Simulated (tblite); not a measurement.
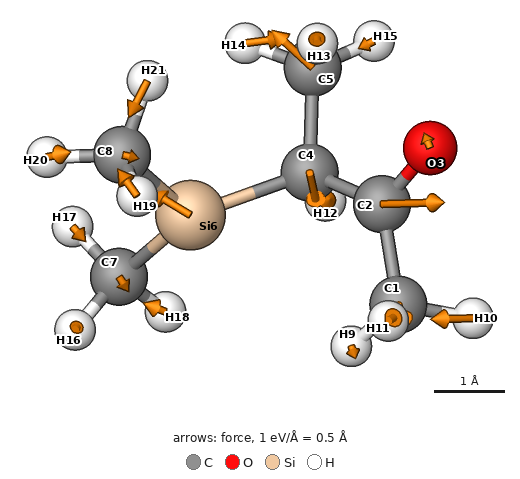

Starting geometry of C6H13OSi (charge +1) with the computed forces as orange arrows. The picture is a ball-and-stick view, seen at a tilt.

Theory: tblite 0.8.0, GFN2-xTB geometry optimisation, gas phase. 

Q: What follows when this structure is relaxed?

A: It isn't relaxed: the largest force vector, on C2, is 2.39 eV/Å. The final displacements have little in common with the starting forces (cosine between the two patterns 0.02). O3 moves most after the best rigid fit: 3.19 Å. Largest moves by element: O 3.19 Å, H 1.89 Å, C 0.96 Å, Si 0.26 Å. Among the contacts that change: O3–Si6 3.737 → 1.914 Å, C2–Si6 2.802 → 2.366 Å, C4–Si6 1.867 → 1.953 Å, C2–O3 1.205 → 1.254 Å. New bonds form: O3–Si6 (3.74 → 1.91 Å). Bond angles that change, for instance: C2–C4–Si6 112.7° → 85.9°, C5–C4–Si6 111.4° → 124.5°, O3–C2–C4 120.4° → 108.9°. Among other motions, torsion angles change about C1–C2 by about 165°, C2–C4 by about 135°, Si6–C8 by about 50°. The energy falls by 34.1 kcal/mol in 254 geometry steps. The run took 2.3 s on 1 thread of Arm Neoverse V1, with other jobs on the host.
